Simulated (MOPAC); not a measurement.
# C2H7AuS2 (SMILES C[S+](C)[Au-][SH]): PM6-D3H4

What is the vertical ionisation energy of C2H7AuS2 at PM6-D3H4? 

The results are computed with MOPAC 23.2.5.

6 further runs of the same task are left out: 1 that didn't finish, 5 set aside as unsound or not needed.

### 1 The system as given

C2H7AuS2 has 12 atoms, charge 0, and is taken as a singlet. As SMILES, `C[S+](C)[Au-][SH]`. The shape was relaxed beforehand at PM6-D3H4. This is one conformer, not always the lowest.

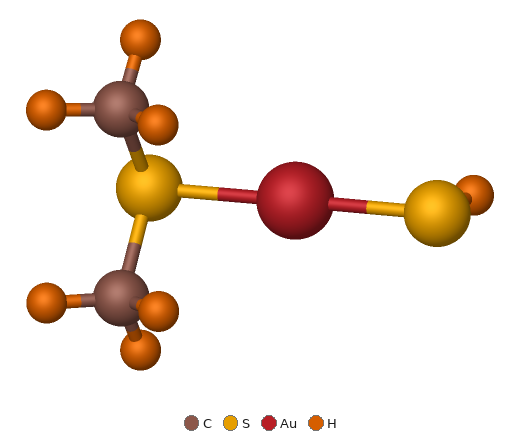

Viewed from a chosen angle; carbon brown, sulfur amber, gold red, hydrogen orange.

### 2 Vibrational wavenumbers at PM6-D3H4

Input file input.mop:

```
PM6-D3H4 THERMO(298,398,100) FORCE AUX(PRECISION=9) THREADS=1
frequencies of C2H7AuS2

C -1.498768 1 0.708174 1 -0.131432 1
S -0.512056 1 -0.718846 1 -0.647391 1
C 0.124801 1 -1.391179 1 0.907816 1
Au 1.354384 1 0.632381 1 -0.833621 1
S 3.174481 1 1.967727 1 -0.980655 1
H -1.876743 1 1.198142 1 -1.063027 1
H -0.895593 1 1.439626 1 0.457761 1
H -2.372308 1 0.376308 1 0.476264 1
H 0.786257 1 -2.253660 1 0.644214 1
H -0.713159 1 -1.765012 1 1.540827 1
H 0.709931 1 -0.632095 1 1.480226 1
H 3.417166 1 1.521936 1 -2.238072 1
```

Started as:

```
$ mopac input.mop
```

input.out:

```text
MOPAC v23.2.5
PM6-D3H4 CALCULATION RESULTS
[...]
           Empirical Formula: C2 H7 S2 Au  =    12 atoms
      MOLECULAR POINT GROUP   :   Cs
[...]
 DIPOLE           X         Y         Z       TOTAL
 POINT-CHG.    -0.127     0.176     6.776     6.780
 HYBRID        -0.491     0.624    -0.401     0.889
 SUM           -0.618     0.799     6.376     6.455
          GRADIENT NORM =   0.09079
[...]
          ZERO POINT ENERGY      49.066 KCAL/MOL
[...]
 FREQUENCY            49.49         C  1 -- H  6         +13.1% (852.1%)     80.5%
[...]
 FREQUENCY            68.97         Au 4 -- S  5         +13.6% (461.0%)      0.6%
[...]
 FREQUENCY          2645.57         C  3 -- H 10         +30.3% ( 57.4%)     99.2%
[...]
 FREQUENCY          2679.23         S  5 -- H 12         +99.8% (100.0%)    100.0%
[...]
 FREQUENCY          2822.58         C  3 -- H 10         +18.7% ( 40.6%)     98.3%
[...]
 FREQUENCY          2828.52         C  1 -- H  8         +18.9% ( 40.8%)     98.2%
[...]
   TEMP. (K)   PARTITION FUNCTION   H.O.F.    ENTHALPY  HEAT CAPACITY ENTROPY
                                   KCAL/MOL   CAL/MOLE    CAL/K/MOL  CAL/K/MOL
 298.00  VIB.     0.3647D+04                  4366.8884    23.6372    30.9526
         ROT.     0.4129D+06                   888.2803     2.9808    28.6773
         INT.     0.1506D+10                  5255.1687    26.6180    59.6299
         TRA.     0.4828D+28                  1480.4672     4.9680    42.9116
         TOT.                       17.961    6735.6359    31.5860   102.5416
 298.00  VIB.     0.3647D+04                  4366.8884    23.6372    30.9526
         ROT.     0.4129D+06                   888.2803     2.9808    28.6773
[...]
           FORCE CONSTANT IN CARTESIAN COORDINATES (Millidynes/A)
    ATOM   CHEMICAL       X               Y               Z
   NUMBER   SYMBOL  FORCE CONSTANT  FORCE CONSTANT  FORCE CONSTANT
      1       C        4.647626        5.917876        5.657084
      2       S        4.058204        3.869284        2.561392
      3       C        5.785309        4.780198        5.657079
      4      Au        0.328304        0.353027        5.242179
      5       S        1.617615        2.608986        2.850301
      6       H        0.949085        3.765860        0.595126
      7       H        1.171729        1.491318        2.681637
      8       H        1.080634        1.171314        3.130988
      9       H        4.060287        0.654689        0.595095
     10       H        0.941443        1.310491        3.131002
[...]
 * JOB ENDED NORMALLY *
[...]
```

It took 0.26 s on 1 thread of Intel Xeon 6975P-C (Granite Rapids), shared host.

### 3 The doublet cation: a single-point energy at PM6-D3H4

Input file input.mop:

```
PM6-D3H4 DOUBLET CHARGE=1 1SCF DISP UHF AUX(PRECISION=6) THREADS=1
C2H7AuS2, PM6-D3H4

C     -1.498768 +1     0.708174 +1    -0.131432 +1
S     -0.512056 +1    -0.718846 +1    -0.647391 +1
C      0.124801 +1    -1.391179 +1     0.907816 +1
Au     1.354384 +1     0.632381 +1    -0.833621 +1
S      3.174481 +1     1.967727 +1    -0.980655 +1
H     -1.876743 +1     1.198142 +1    -1.063027 +1
H     -0.895593 +1     1.439626 +1     0.457761 +1
H     -2.372308 +1     0.376308 +1     0.476264 +1
H      0.786257 +1    -2.253660 +1     0.644214 +1
H     -0.713159 +1    -1.765012 +1     1.540827 +1
H      0.709931 +1    -0.632095 +1     1.480226 +1
H      3.417166 +1     1.521936 +1    -2.238072 +1
```

Started as:

```
$ mopac input.mop
```

input.out, cut to the lines that bear on the results:

```text
MOPAC v23.2.5
PM6-D3H4 CALCULATION RESULTS
[...]
           Empirical Formula: C2 H7 S2 Au  =    12 atoms
      MOLECULAR POINT GROUP   :   Cs
[...]
     SCF FIELD WAS ACHIEVED
[...]
                              SUM =        210.06181 KCAL/MOL = FINAL HEAT OF FORMATION
          TOTAL ENERGY            =      -1229.10281 EV
          ELECTRONIC ENERGY       =      -4092.87467 EV
          CORE-CORE REPULSION     =       2863.77186 EV
          COSMO AREA              =        156.05 SQUARE ANGSTROMS
          COSMO VOLUME            =        146.08 CUBIC ANGSTROMS
          IONIZATION POTENTIAL    =         13.814091 EV
          ALPHA SOMO LUMO (EV)    =        -13.836 -6.185
          BETA  SOMO LUMO (EV)    =        -13.814 -7.770
          NO. OF ALPHA ELECTRONS  =         19
          NO. OF BETA  ELECTRONS  =         18
          MOLECULAR WEIGHT        =        292.1638         POINT GROUP:  Cs
[...]
                             CARTESIAN COORDINATES
   1    C       -1.498768000     0.708174000    -0.131432000
[...]
              NET ATOMIC CHARGES AND DIPOLE CONTRIBUTIONS
  ATOM NO.   TYPE          CHARGE      No. of ELECS.   s-Pop       p-Pop       d-Pop
    1          C          -0.572642        4.5726     1.12426     3.44838
    2          S           0.249734        5.7503     1.89514     3.66932     0.18580
    3          C          -0.572534        4.5725     1.12429     3.44824
    4         Au           0.385896       10.6141     1.07731     0.01148     9.52531
    5          S           0.063378        5.9366     1.93160     3.82049     0.18453
    6          H           0.218949        0.7811     0.78105
    7          H           0.186010        0.8140     0.81399
    8          H           0.225441        0.7746     0.77456
    9          H           0.219040        0.7810     0.78096
   10          H           0.225428        0.7746     0.77457
   11          H           0.185864        0.8141     0.81414
   12          H           0.185437        0.8146     0.81456
 DIPOLE           X         Y         Z       TOTAL
 POINT-CHG.    -0.471    -0.320     0.108     0.579
 HYBRID         0.210     0.521     0.719     0.913
 SUM           -0.260     0.202     0.828     0.891
[...]
                    (S**2)  =    0.759739
[...]
 * JOB ENDED NORMALLY *
[...]
```

Run time: 0.04 s. Hardware: 1 thread of Intel Xeon 6975P-C (Granite Rapids), shared host.

### 4 What came out

Level: PM6-D3H4.

| quantity | value |
| --- | --- |
| run 2, PM6-D3H4: heat of formation | 18.0 kcal/mol |
| run 2, PM6-D3H4: lowest harmonic wavenumber | 49 cm⁻¹ |
| run 2, PM6-D3H4: highest harmonic wavenumber | 2829 cm⁻¹ |
| run 2, PM6-D3H4: zero-point energy | 205.3 kJ/mol |
| doublet cation: total energy | -45.16870 Eh |
| doublet cation: HOMO energy (over α and β) | -13.81 eV |
| doublet cation: LUMO energy (over α and β) | -7.77 eV |
| doublet cation: dispersion energy | -4.57 kJ/mol |
| doublet cation: heat of formation | 210.1 kcal/mol |
| doublet cation: ⟨S²⟩ | 0.760 |
| vertical ionisation energy (to the doublet cation) | 8.330 eV |

Removing an electron at fixed nuclei costs 8.33 eV (192 kcal/mol). All 30 modes (run 2, PM6-D3H4) are real, so the shape is a minimum at this level.
